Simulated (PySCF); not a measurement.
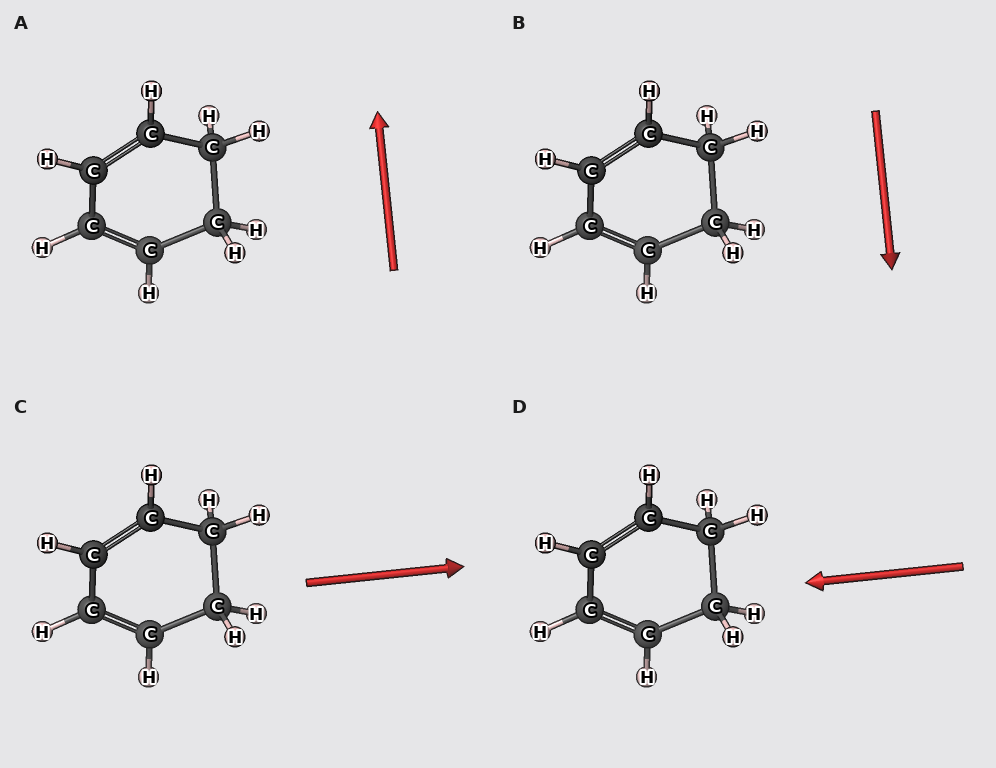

The same molecule four times, each with an arrow. The computed structure is the end point of a PBE0-D3(BJ)/def2-SVP optimisation. No frequency run is at hand to confirm it as a minimum. Properties computed with PBE0/pcSseg-1 in chloroform (IEF-PCM) (PySCF 2.14.0).

> Which arrow points along the dipole moment, from the negative to the positive end?

C. The dipole moment is 0.66 D.

Run time: the PBE0/pcSseg-1 NMR shielding run behind this (14 atoms in its input) took 11 s of wall time on one thread of Arm Neoverse V1, with a peak memory of 0.76 GiB. The host was shared with other jobs, which can slow a run.
